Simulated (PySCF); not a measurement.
## C3H10BN: NMR shielding calculation

The run: NMR shielding calculation of C3H10BN. Method and program: GIAO X3LYP/pcSseg-1 NMR shielding, non-relativistic, gas phase (PySCF 2.14.0).

The geometry comes from this level: GFN2-xTB. It belongs to a series of runs on one base structure; here: X3LYP/pcSseg-1; guess sap; damp 0.1. Figures and captions count atoms from 1; the log counts them from 0 in places.

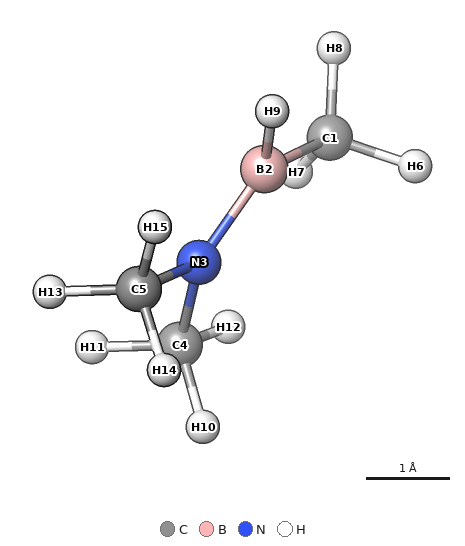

**Figure 1.** The structure (ball-and-stick view, seen at a tilt; atoms are numbered from 1 in the order of the input). Bond lengths as drawn: B–C 1.59 Å, B–H 1.18 Å, B–N 1.38 Å, C–H 1.09 to 1.10 Å and C–N 1.45 Å.

### Results in brief

- outcome: converged
- total energy: −199.854593 hartree
- HOMO: −7.04 eV
- LUMO: 0.66 eV
- dipole moment: 1.76 D
- isotropic shielding, C: 132.6 to 179.5 ppm
- isotropic shielding, B: 57.1 ppm
- isotropic shielding, N: 130.1 ppm
- isotropic shielding, H: 27.0 to 31.7 ppm
- hardware: 1 CPU thread, shared host
- wall time: 12 s
- peak memory: 0.68 GiB

### Remarks

Settings chosen away from the usual ones: X3LYP/pcSseg-1; guess sap; damp 0.1.

### Input
```
{"job": {"kind": "nmr", "xc": "X3LYP", "basis": "pcSseg-1", "pop": true, "scf": {"guess": "sap", "damp": 0.1}}, "charge": 0, "multiplicity": 1}
C      2.131048    -0.303455    -0.168715
B      0.881073     0.604980     0.198948
N     -0.434476     0.192557     0.080955
C     -0.883168    -1.099986    -0.384314
C     -1.559955     1.039983     0.406944
H      2.518624    -0.785651     0.728767
H      1.931020    -1.090483    -0.891931
H      2.944966     0.299575    -0.566097
H      1.069119     1.688961     0.615090
H     -1.521427    -1.574405     0.368673
H     -1.467596    -0.995249    -1.304905
H     -0.036274    -1.749706    -0.579109
H     -2.188287     1.200746    -0.475825
H     -2.179922     0.577347     1.182435
H     -1.209159     2.002776     0.767170
```

The first line tells a small driver script what to run in PySCF; the rest is the geometry in Å.

Run as:
```bash
OMP_NUM_THREADS=1 python <driver script> task.json out
```

### Output
```
damping 0.10 in the first 6 cycles
final grid: 109544 points
cycle   1  E = -190.0834002812  dE =  7.266e+00  |g| = 5.052e+00  |ddm| = 2.854e+01
cycle   2  E = -175.6322169534  dE =  1.445e+01  |g| = 9.549e+00  |ddm| = 2.887e+01
cycle   3  E = -106.9969526199  dE =  6.864e+01  |g| = 1.064e+01  |ddm| = 6.508e+01
cycle   4  E = -142.1073642272  dE = -3.511e+01  |g| = 1.177e+01  |ddm| = 6.560e+01
cycle   5  E = -93.5697126854  dE =  4.854e+01  |g| = 1.493e+01  |ddm| = 2.209e+01
cycle   6  E = -92.8972082536  dE =  6.725e-01  |g| = 1.392e+01  |ddm| = 2.236e+01
cycle   7  E = -37.3845575021  dE =  5.551e+01  |g| = 1.924e+01  |ddm| = 3.078e+01
cycle   8  E = -170.3651195556  dE = -1.330e+02  |g| = 6.535e+00  |ddm| = 4.718e+01
cycle   9  E = -157.7334145420  dE =  1.263e+01  |g| = 8.770e+00  |ddm| = 4.413e+01
cycle  10  E = -192.9829751114  dE = -3.525e+01  |g| = 4.591e+00  |ddm| = 7.919e+00
cycle  11  E = -176.8432367493  dE =  1.614e+01  |g| = 5.611e+00  |ddm| = 1.600e+01
cycle  12  E = -199.1821106342  dE = -2.234e+01  |g| = 1.613e+00  |ddm| = 1.744e+01
cycle  13  E = -199.5934525833  dE = -4.113e-01  |g| = 9.726e-01  |ddm| = 1.408e+00
cycle  14  E = -199.8033024072  dE = -2.098e-01  |g| = 4.324e-01  |ddm| = 8.905e-01
cycle  15  E = -199.8493915333  dE = -4.609e-02  |g| = 1.487e-01  |ddm| = 4.306e-01
cycle  16  E = -199.8540499724  dE = -4.658e-03  |g| = 4.761e-02  |ddm| = 1.297e-01
cycle  17  E = -199.8545421649  dE = -4.922e-04  |g| = 1.522e-02  |ddm| = 3.816e-02
cycle  18  E = -199.8545903256  dE = -4.816e-05  |g| = 3.482e-03  |ddm| = 1.228e-02
cycle  19  E = -199.8545932803  dE = -2.955e-06  |g| = 6.209e-04  |ddm| = 2.976e-03
cycle  20  E = -199.8545933691  dE = -8.877e-08  |g| = 1.496e-04  |ddm| = 6.907e-04
cycle  21  E = -199.8545933749  dE = -5.762e-09  |g| = 4.558e-05  |ddm| = 2.192e-04
cycle  22  E = -199.8545933754  dE = -5.426e-10  |g| = 1.415e-05  |ddm| = 5.678e-05
converged SCF energy = -199.8545933754

GIAO shielding tensors (ppm)
atom      isotropic    diamagn.    paramagn.     s11        s22        s33       span
  0 C      179.482     250.824     -71.342    167.826    182.485    188.134     20.309
  1 B       57.142     195.699    -138.556     18.488     51.732    101.207     82.719
  2 N      130.096     322.979    -192.883      7.264    169.209    213.815    206.551
  3 C      141.383     246.357    -104.974    118.768    127.664    177.716     58.948
  4 C      132.639     243.962    -111.323    102.097    115.929    179.890     77.792
  5 H       31.672      30.630       1.043     27.960     29.247     37.810      9.850
  6 H       31.523      32.701      -1.178     27.143     31.526     35.901      8.758
  7 H       31.358      30.091       1.267     27.703     28.707     37.663      9.959
  8 H       26.961      32.826      -5.865     25.537     25.979     29.366      3.829
  9 H       29.280      30.281      -1.000     25.882     27.076     34.883      9.001
 10 H       29.144      30.210      -1.066     25.687     26.772     34.975      9.288
 11 H       28.106      32.088      -3.982     23.083     29.486     31.749      8.666
 12 H       28.866      29.157      -0.292     25.499     26.591     34.507      9.009
 13 H       28.906      29.230      -0.325     25.542     26.650     34.525      8.983
 14 H       28.331      29.850      -1.519     24.683     27.371     32.940      8.257
```

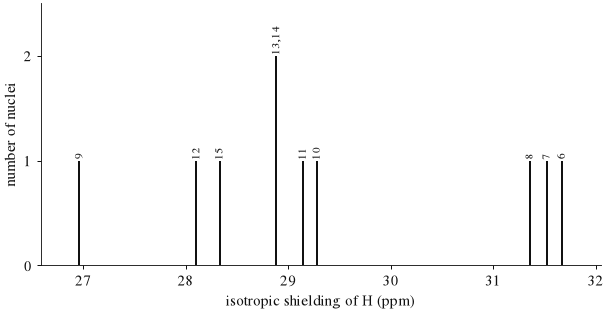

**Figure 2.** Isotropic shieldings of the hydrogen nuclei in this fixed geometry, labelled by atom number; shielding grows to the right, so chemical shift grows to the left. The least shielded is H9 (27.0 ppm), the most shielded H6 (31.7 ppm).

Hardware used: one thread of AMD EPYC 9R45. The machine was shared with other jobs.
